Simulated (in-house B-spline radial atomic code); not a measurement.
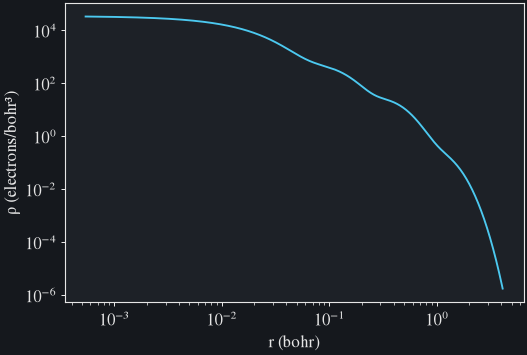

System: the rubidium ion Rb⁶⁺, configuration [Ar] 3d10 4s2 4p1 (high spin). Computed with an in-house B-spline radial code: non-relativistic PBEsol, spin-polarised, spherical fractional occupations, point nucleus, basis-set limit.

The plot shows the electron density ρ(r) on a logarithmic scale.

What does the plot show?

The density falls from 34000 electrons/bohr³ at the inner end (r = 0.00054 bohr) to 0.001 at r = 2.69 bohr, a common measure of the size of an atom or ion. At the nucleus d ln ρ/dr is −74 per bohr, near the cusp value −2Z = −74. The steps in the slope mark the shells; the radial density has its minima at 0.060 and 0.27 bohr.

The run behind this needed 0.18 s on one thread (processor not recorded).
